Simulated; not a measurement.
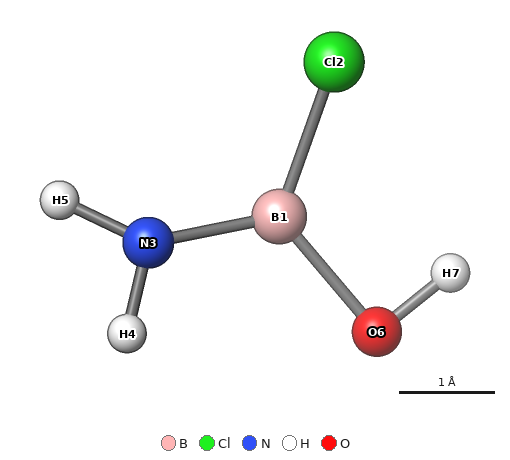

*The starting structure (ball-and-stick view, seen on its broad side; atoms are numbered from 1 in the order of the input).*

Bond lengths as drawn: B–Cl 1.75 Å, B–N 1.45 Å, B–O 1.59 Å, H–N 0.98 to 1.04 Å and H–O 1.00 Å.

# Molecular dynamics, with input and output: BNH3ClO (part 1 of 4)

System: BNH3ClO.
Method: RKS PBE0-D4/def2-SVP.

It belongs to a series of runs on one base structure; here: dynamics from the last frame of an earlier run. Figures and captions count atoms from 1; the log counts them from 0 in places.

**The input**
```yaml
crystal:
  periodic: [false, false, false]
  atoms:
    - { symbol: B, position_ang: [0.118944, -0.208752, -0.000814] }
    - { symbol: Cl, position_ang: [-0.145157, 0.561199, 1.549944] }
    - { symbol: "N", position_ang: [1.352886, 0.123437, -0.689427] }
    - { symbol: H, position_ang: [1.376373, -0.188186, -1.620059] }
    - { symbol: H, position_ang: [2.361546, 0.242397, -0.470522] }
    - { symbol: O, position_ang: [-1.114505, -0.759885, -0.846538] }
    - { symbol: H, position_ang: [-1.717916, -0.755585, -0.04344] }
basis:
  gaussian: { orbitals: def2-SVP }
hamiltonian:
  xc: pbe0
  dispersion: d4
md:
  timestep: 0.25
  n_steps: 250
  ensemble: nvt_nose_hoover
  temperature: 1000.0
  initial_velocities: maxwell_boltzmann
  seed: 7318
```

Launched with:
```bash
dft run input.yaml --threads 1 --pin off --max-ram 2048MiB --backend cpu --events-out ev --progress --plain --runs-dir out
```

**What the program printed**
```
Engine: dft, aarch64-unknown-linux-gnu
Functional definition: PBE0
  parameter a = 0.25
  parameter kappa = 0.804
  parameter beta = 0.06672455060314922
  exchange = (1 - a)*pbe_x(kappa = kappa, mu = beta*pi^2/3) + a*exact_x
  correlation = pbe_c(beta = beta)
805 factors; integrals over basis functions are off by at most 4.6e-4 eV
mean field evaluation 1: about -16764.5521 eV, gradient 6.0e1 eV
mean field evaluation 2: about -16754.2285 eV, gradient 9.2e1 eV
mean field evaluation 4: about -16771.4042 eV, gradient 4.4e0 eV
mean field evaluation 8: about -16771.4858 eV, gradient 1.1e-1 eV
mean field evaluation 16: about -16771.4858 eV, gradient 1.3e-5 eV
mean field -16771.48583733 eV, -616.3407364005 hartree, gradient 1.3e-5 eV, S^2 0.000000; 0 other end points of the search recorded, 0 dependent functions left out
the calculation of the forces begins
reference -16771.48585815 eV, -616.3407371655 hartree; 20, 20 occupied and 55, 55 virtual orbitals, 805 factors
md step     0: t =     0.00 fs  T =  1000.0 K  F+E_penalty+E_count = -16771.58429891 eV  E_kin = 0.646300 eV  conserved = -16770.93799891 eV  (25 SCF iters)
these checks for a lower state are left out or cut short: starts, cluster_reference, orbital_swaps, neighbouring_geometries, increment
805 factors; integrals over basis functions are off by at most 4.7e-4 eV
mean field -16771.46187598 eV, -616.3398558373 hartree, gradient 1.7e-5 eV, S^2 0.000000; 0 other end points of the search recorded, 0 dependent functions left out
the calculation of the forces begins
reference -16771.46189673 eV, -616.3398565996 hartree; 20, 20 occupied and 55, 55 virtual orbitals, 805 factors
md step     1: t =     0.25 fs  T =   963.1 K  F+E_penalty+E_count = -16771.56033318 eV  E_kin = 0.622430 eV  conserved = -16770.93790314 eV  (32 SCF iters)
[... from here on the SCF iterations and repeated set-up lines of each step are left out, up to the last step ...]
md step     2: t =     0.50 fs  T =   908.6 K  F+E_penalty+E_count = -16771.52491203 eV  E_kin = 0.587249 eV  conserved = -16770.93766354 eV  (32 SCF iters)
md step     3: t =     0.75 fs  T =   843.3 K  F+E_penalty+E_count = -16771.48234997 eV  E_kin = 0.545047 eV  conserved = -16770.93730412 eV  (32 SCF iters)
md step     4: t =     1.00 fs  T =   776.6 K  F+E_penalty+E_count = -16771.43878827 eV  E_kin = 0.501915 eV  conserved = -16770.93687656 eV  (32 SCF iters)
md step     5: t =     1.25 fs  T =   719.4 K  F+E_penalty+E_count = -16771.40136626 eV  E_kin = 0.464923 eV  conserved = -16770.93644941 eV  (32 SCF iters)
md step     6: t =     1.50 fs  T =   682.4 K  F+E_penalty+E_count = -16771.37713622 eV  E_kin = 0.441055 eV  conserved = -16770.93609193 eV  (32 SCF iters)
md step     7: t =     1.75 fs  T =   674.8 K  F+E_penalty+E_count = -16771.37196350 eV  E_kin = 0.436119 eV  conserved = -16770.93586124 eV  (31 SCF iters)
md step     8: t =     2.00 fs  T =   702.2 K  F+E_penalty+E_count = -16771.38960682 eV  E_kin = 0.453834 eV  conserved = -16770.93579796 eV  (31 SCF iters)
md step     9: t =     2.25 fs  T =   766.2 K  F+E_penalty+E_count = -16771.43106368 eV  E_kin = 0.495174 eV  conserved = -16770.93592496 eV  (30 SCF iters)
md step    10: t =     2.50 fs  T =   863.4 K  F+E_penalty+E_count = -16771.49421970 eV  E_kin = 0.558026 eV  conserved = -16770.93624117 eV  (30 SCF iters)
md step    11: t =     2.75 fs  T =   986.0 K  F+E_penalty+E_count = -16771.57389985 eV  E_kin = 0.637253 eV  conserved = -16770.93671076 eV  (31 SCF iters)
md step    12: t =     3.00 fs  T =  1122.2 K  F+E_penalty+E_count = -16771.66246518 eV  E_kin = 0.725286 eV  conserved = -16770.93726009 eV  (30 SCF iters)
md step    13: t =     3.25 fs  T =  1258.4 K  F+E_penalty+E_count = -16771.75098212 eV  E_kin = 0.813292 eV  conserved = -16770.93779073 eV  (30 SCF iters)
md step    14: t =     3.50 fs  T =  1381.2 K  F+E_penalty+E_count = -16771.83074867 eV  E_kin = 0.892657 eV  conserved = -16770.93820993 eV  (31 SCF iters)
md step    15: t =     3.75 fs  T =  1479.9 K  F+E_penalty+E_count = -16771.89475292 eV  E_kin = 0.956433 eV  conserved = -16770.93845428 eV  (30 SCF iters)
md step    16: t =     4.00 fs  T =  1547.8 K  F+E_penalty+E_count = -16771.93867859 eV  E_kin = 1.000320 eV  conserved = -16770.93850366 eV  (27 SCF iters)
md step    17: t =     4.25 fs  T =  1582.9 K  F+E_penalty+E_count = -16771.96126363 eV  E_kin = 1.023037 eV  conserved = -16770.93837561 eV  (31 SCF iters, 3 dispersion substeps)
md step    18: t =     4.50 fs  T =  1587.7 K  F+E_penalty+E_count = -16771.96407465 eV  E_kin = 1.026108 eV  conserved = -16770.93811155 eV  (30 SCF iters, 3 dispersion substeps)
md step    19: t =     4.75 fs  T =  1567.8 K  F+E_penalty+E_count = -16771.95090020 eV  E_kin = 1.013274 eV  conserved = -16770.93776123 eV  (31 SCF iters, 3 dispersion substeps)
md step    20: t =     5.00 fs  T =  1531.4 K  F+E_penalty+E_count = -16771.92698845 eV  E_kin = 0.989733 eV  conserved = -16770.93737276 eV  (30 SCF iters, 3 dispersion substeps)
md step    21: t =     5.25 fs  T =  1487.5 K  F+E_penalty+E_count = -16771.89828887 eV  E_kin = 0.961394 eV  conserved = -16770.93698840 eV  (31 SCF iters, 3 dispersion substeps)
md step    22: t =     5.50 fs  T =  1445.5 K  F+E_penalty+E_count = -16771.87077902 eV  E_kin = 0.934202 eV  conserved = -16770.93664190 eV  (31 SCF iters, 3 dispersion substeps)
md step    23: t =     5.75 fs  T =  1413.6 K  F+E_penalty+E_count = -16771.84990968 eV  E_kin = 0.913582 eV  conserved = -16770.93635878 eV  (31 SCF iters, 3 dispersion substeps)
md step    24: t =     6.00 fs  T =  1398.7 K  F+E_penalty+E_count = -16771.84017417 eV  E_kin = 0.904011 eV  conserved = -16770.93615735 eV  (31 SCF iters, 3 dispersion substeps)
md step    25: t =     6.25 fs  T =  1406.0 K  F+E_penalty+E_count = -16771.84480322 eV  E_kin = 0.908708 eV  conserved = -16770.93604744 eV  (31 SCF iters, 3 dispersion substeps)
md step    26: t =     6.50 fs  T =  1438.1 K  F+E_penalty+E_count = -16771.86559440 eV  E_kin = 0.929469 eV  conserved = -16770.93603084 eV  (32 SCF iters, 3 dispersion substeps)
md step    27: t =     6.75 fs  T =  1495.6 K  F+E_penalty+E_count = -16771.90287375 eV  E_kin = 0.966623 eV  conserved = -16770.93610188 eV  (32 SCF iters, 3 dispersion substeps)
md step    28: t =     7.00 fs  T =  1576.8 K  F+E_penalty+E_count = -16771.95557572 eV  E_kin = 1.019114 eV  conserved = -16770.93625028 eV  (32 SCF iters, 3 dispersion substeps)
md step    29: t =     7.25 fs  T =  1678.3 K  F+E_penalty+E_count = -16772.02140549 eV  E_kin = 1.084657 eV  conserved = -16770.93646327 eV  (32 SCF iters, 3 dispersion substeps)
md step    30: t =     7.50 fs  T =  1794.7 K  F+E_penalty+E_count = -16772.09704243 eV  E_kin = 1.159940 eV  conserved = -16770.93672879 eV  (31 SCF iters, 3 dispersion substeps)
md step    31: t =     7.75 fs  T =  1919.9 K  F+E_penalty+E_count = -16772.17834322 eV  E_kin = 1.240826 eV  conserved = -16770.93703684 eV  (31 SCF iters, 3 dispersion substeps)
md step    32: t =     8.00 fs  T =  2046.3 K  F+E_penalty+E_count = -16772.26052401 eV  E_kin = 1.322536 eV  conserved = -16770.93737828 eV  (31 SCF iters, 3 dispersion substeps)
md step    33: t =     8.25 fs  T =  2165.9 K  F+E_penalty+E_count = -16772.33833270 eV  E_kin = 1.399826 eV  conserved = -16770.93774288 eV  (31 SCF iters, 3 dispersion substeps)
md step    34: t =     8.50 fs  T =  2270.1 K  F+E_penalty+E_count = -16772.40624793 eV  E_kin = 1.467186 eV  conserved = -16770.93811417 eV  (26 SCF iters, 3 dispersion substeps)
md step    35: t =     8.75 fs  T =  2350.5 K  F+E_penalty+E_count = -16772.45877088 eV  E_kin = 1.519144 eV  conserved = -16770.93846520 eV  (30 SCF iters, 3 dispersion substeps)
md step    36: t =     9.00 fs  T =  2399.4 K  F+E_penalty+E_count = -16772.49087570 eV  E_kin = 1.550712 eV  conserved = -16770.93875450 eV  (30 SCF iters, 3 dispersion substeps)
md step    37: t =     9.25 fs  T =  2410.7 K  F+E_penalty+E_count = -16772.49866633 eV  E_kin = 1.558054 eV  conserved = -16770.93892658 eV  (30 SCF iters, 3 dispersion substeps)
md step    38: t =     9.50 fs  T =  2381.7 K  F+E_penalty+E_count = -16772.48022346 eV  E_kin = 1.539316 eV  conserved = -16770.93891864 eV  (30 SCF iters, 3 dispersion substeps)
md step    39: t =     9.75 fs  T =  2314.0 K  F+E_penalty+E_count = -16772.43652492 eV  E_kin = 1.495536 eV  conserved = -16770.93867720 eV  (30 SCF iters, 3 dispersion substeps)
md step    40: t =    10.00 fs  T =  2214.7 K  F+E_penalty+E_count = -16772.37218900 eV  E_kin = 1.431360 eV  conserved = -16770.93818148 eV  (30 SCF iters, 3 dispersion substeps)
md step    41: t =    10.25 fs  T =  2096.9 K  F+E_penalty+E_count = -16772.29568509 eV  E_kin = 1.355227 eV  conserved = -16770.93746978 eV  (30 SCF iters, 3 dispersion substeps)
md step    42: t =    10.50 fs  T =  1978.4 K  F+E_penalty+E_count = -16772.21864301 eV  E_kin = 1.278661 eV  conserved = -16770.93665309 eV  (30 SCF iters, 3 dispersion substeps)
md step    43: t =    10.75 fs  T =  1879.2 K  F+E_penalty+E_count = -16772.15407686 eV  E_kin = 1.214506 eV  conserved = -16770.93590477 eV  (30 SCF iters, 3 dispersion substeps)
md step    44: t =    11.00 fs  T =  1816.9 K  F+E_penalty+E_count = -16772.11371454 eV  E_kin = 1.174294 eV  conserved = -16770.93541713 eV  (30 SCF iters, 3 dispersion substeps)
md step    45: t =    11.25 fs  T =  1803.2 K  F+E_penalty+E_count = -16772.10509188 eV  E_kin = 1.165411 eV  conserved = -16770.93533612 eV  (30 SCF iters, 3 dispersion substeps)
md step    46: t =    11.50 fs  T =  1839.7 K  F+E_penalty+E_count = -16772.12937917 eV  E_kin = 1.188977 eV  conserved = -16770.93570160 eV  (30 SCF iters, 3 dispersion substeps)
md step    47: t =    11.75 fs  T =  1917.5 K  F+E_penalty+E_count = -16772.18081277 eV  E_kin = 1.239307 eV  conserved = -16770.93642456 eV  (30 SCF iters, 3 dispersion substeps)
md step    48: t =    12.00 fs  T =  2019.6 K  F+E_penalty+E_count = -16772.24805026 eV  E_kin = 1.305237 eV  conserved = -16770.93731858 eV  (30 SCF iters, 3 dispersion substeps)
md step    49: t =    12.25 fs  T =  2124.2 K  F+E_penalty+E_count = -16772.31698909 eV  E_kin = 1.372874 eV  conserved = -16770.93816820 eV  (30 SCF iters, 3 dispersion substeps)
md step    50: t =    12.50 fs  T =  2210.7 K  F+E_penalty+E_count = -16772.37403881 eV  E_kin = 1.428798 eV  conserved = -16770.93880150 eV  (30 SCF iters, 3 dispersion substeps)
md step    51: t =    12.75 fs  T =  2263.2 K  F+E_penalty+E_count = -16772.40879152 eV  E_kin = 1.462693 eV  conserved = -16770.93912876 eV  (30 SCF iters, 3 dispersion substeps)
md step    52: t =    13.00 fs  T =  2272.6 K  F+E_penalty+E_count = -16772.41547897 eV  E_kin = 1.468804 eV  conserved = -16770.93914435 eV  (26 SCF iters, 3 dispersion substeps)
md step    53: t =    13.25 fs  T =  2237.6 K  F+E_penalty+E_count = -16772.39316495 eV  E_kin = 1.446152 eV  conserved = -16770.93890102 eV  (30 SCF iters, 3 dispersion substeps)
md step    54: t =    13.50 fs  T =  2162.8 K  F+E_penalty+E_count = -16772.34502165 eV  E_kin = 1.397842 eV  conserved = -16770.93847852 eV  (30 SCF iters, 3 dispersion substeps)
md step    55: t =    13.75 fs  T =  2057.7 K  F+E_penalty+E_count = -16772.27714954 eV  E_kin = 1.329904 eV  conserved = -16770.93795997 eV  (30 SCF iters, 3 dispersion substeps)
md step    56: t =    14.00 fs  T =  1934.1 K  F+E_penalty+E_count = -16772.19730854 eV  E_kin = 1.250036 eV  conserved = -16770.93741690 eV  (30 SCF iters, 3 dispersion substeps)
md step    57: t =    14.25 fs  T =  1804.8 K  F+E_penalty+E_count = -16772.11378187 eV  E_kin = 1.166470 eV  conserved = -16770.93690726 eV  (30 SCF iters, 3 dispersion substeps)
md step    58: t =    14.50 fs  T =  1682.0 K  F+E_penalty+E_count = -16772.03444934 eV  E_kin = 1.087049 eV  conserved = -16770.93647325 eV  (30 SCF iters, 3 dispersion substeps)
md step    59: t =    14.75 fs  T =  1575.9 K  F+E_penalty+E_count = -16771.96609215 eV  E_kin = 1.018524 eV  conserved = -16770.93614311 eV  (30 SCF iters, 3 dispersion substeps)
md step    60: t =    15.00 fs  T =  1494.8 K  F+E_penalty+E_count = -16771.91391853 eV  E_kin = 0.966085 eV  conserved = -16770.93593175 eV  (31 SCF iters, 3 dispersion substeps)
md step    61: t =    15.25 fs  T =  1443.8 K  F+E_penalty+E_count = -16771.88130158 eV  E_kin = 0.933096 eV  conserved = -16770.93584135 eV  (31 SCF iters, 3 dispersion substeps)
md step    62: t =    15.50 fs  T =  1425.1 K  F+E_penalty+E_count = -16771.86971499 eV  E_kin = 0.921029 eV  conserved = -16770.93586471 eV  (31 SCF iters, 3 dispersion substeps)
md step    63: t =    15.75 fs  T =  1438.3 K  F+E_penalty+E_count = -16771.87882977 eV  E_kin = 0.929560 eV  conserved = -16770.93598765 eV  (31 SCF iters, 3 dispersion substeps)
md step    64: t =    16.00 fs  T =  1480.4 K  F+E_penalty+E_count = -16771.90672191 eV  E_kin = 0.956771 eV  conserved = -16770.93619389 eV  (30 SCF iters, 3 dispersion substeps)
md step    65: t =    16.25 fs  T =  1546.3 K  F+E_penalty+E_count = -16771.95012396 eV  E_kin = 0.999399 eV  conserved = -16770.93646857 eV  (30 SCF iters, 3 dispersion substeps)
md step    66: t =    16.50 fs  T =  1629.4 K  F+E_penalty+E_count = -16772.00466540 eV  E_kin = 1.053078 eV  conserved = -16770.93680093 eV  (30 SCF iters, 3 dispersion substeps)
md step    67: t =    16.75 fs  T =  1721.4 K  F+E_penalty+E_count = -16772.06507047 eV  E_kin = 1.112532 eV  conserved = -16770.93718253 eV  (30 SCF iters, 3 dispersion substeps)
md step    68: t =    17.00 fs  T =  1813.0 K  F+E_penalty+E_count = -16772.12532789 eV  E_kin = 1.171758 eV  conserved = -16770.93760397 eV  (30 SCF iters, 3 dispersion substeps)
md step    69: t =    17.25 fs  T =  1894.2 K  F+E_penalty+E_count = -16772.17888490 eV  E_kin = 1.224217 eV  conserved = -16770.93804913 eV  (30 SCF iters, 3 dispersion substeps)
md step    70: t =    17.50 fs  T =  1954.4 K  F+E_penalty+E_count = -16772.21895160 eV  E_kin = 1.263153 eV  conserved = -16770.93848835 eV  (26 SCF iters, 3 dispersion substeps)
md step    71: t =    17.75 fs  T =  1983.8 K  F+E_penalty+E_count = -16772.23901258 eV  E_kin = 1.282106 eV  conserved = -16770.93887252 eV  (30 SCF iters, 3 dispersion substeps)
md step    72: t =    18.00 fs  T =  1973.9 K  F+E_penalty+E_count = -16772.23362066 eV  E_kin = 1.275712 eV  conserved = -16770.93913217 eV  (30 SCF iters, 3 dispersion substeps)
md step    73: t =    18.25 fs  T =  1919.8 K  F+E_penalty+E_count = -16772.19947169 eV  E_kin = 1.240763 eV  conserved = -16770.93918588 eV  (30 SCF iters, 3 dispersion substeps)
md step    74: t =    18.50 fs  T =  1821.8 K  F+E_penalty+E_count = -16772.13662078 eV  E_kin = 1.177407 eV  conserved = -16770.93895996 eV  (30 SCF iters, 3 dispersion substeps)
md step    75: t =    18.75 fs  T =  1686.8 K  F+E_penalty+E_count = -16772.04952079 eV  E_kin = 1.090147 eV  conserved = -16770.93842202 eV  (30 SCF iters, 3 dispersion substeps)
md step    76: t =    19.00 fs  T =  1529.0 K  F+E_penalty+E_count = -16771.94739354 eV  E_kin = 0.988178 eV  conserved = -16770.93761549 eV  (30 SCF iters, 3 dispersion substeps)
md step    77: t =    19.25 fs  T =  1368.7 K  F+E_penalty+E_count = -16771.84343469 eV  E_kin = 0.884566 eV  conserved = -16770.93667793 eV  (30 SCF iters, 3 dispersion substeps)
md step    78: t =    19.50 fs  T =  1228.6 K  F+E_penalty+E_count = -16771.75261410 eV  E_kin = 0.794066 eV  conserved = -16770.93582304 eV  (30 SCF iters, 3 dispersion substeps)
md step    79: t =    19.75 fs  T =  1129.3 K  F+E_penalty+E_count = -16771.68838387 eV  E_kin = 0.729894 eV  conserved = -16770.93527824 eV  (31 SCF iters, 3 dispersion substeps)
md step    80: t =    20.00 fs  T =  1083.7 K  F+E_penalty+E_count = -16771.65923567 eV  E_kin = 0.700366 eV  conserved = -16770.93519941 eV  (31 SCF iters, 3 dispersion substeps)
md step    81: t =    20.25 fs  T =  1093.3 K  F+E_penalty+E_count = -16771.66635840 eV  E_kin = 0.706629 eV  conserved = -16770.93560744 eV  (31 SCF iters, 3 dispersion substeps)
md step    82: t =    20.50 fs  T =  1148.6 K  F+E_penalty+E_count = -16771.70333501 eV  E_kin = 0.742367 eV  conserved = -16770.93637878 eV  (31 SCF iters, 3 dispersion substeps)
md step    83: t =    20.75 fs  T =  1231.0 K  F+E_penalty+E_count = -16771.75799832 eV  E_kin = 0.795613 eV  conserved = -16770.93729893 eV  (31 SCF iters, 3 dispersion substeps)
md step    84: t =    21.00 fs  T =  1318.1 K  F+E_penalty+E_count = -16771.81567479 eV  E_kin = 0.851908 eV  conserved = -16770.93814512 eV  (32 SCF iters, 3 dispersion substeps)
```

The PBE0-D4/def2-SVP dynamics run behind this (7 atoms in its input) needed 10 min of wall time on one thread of Arm Neoverse V1, with a peak memory of 0.14 GiB. The host was shared with other jobs. The program was a development build.
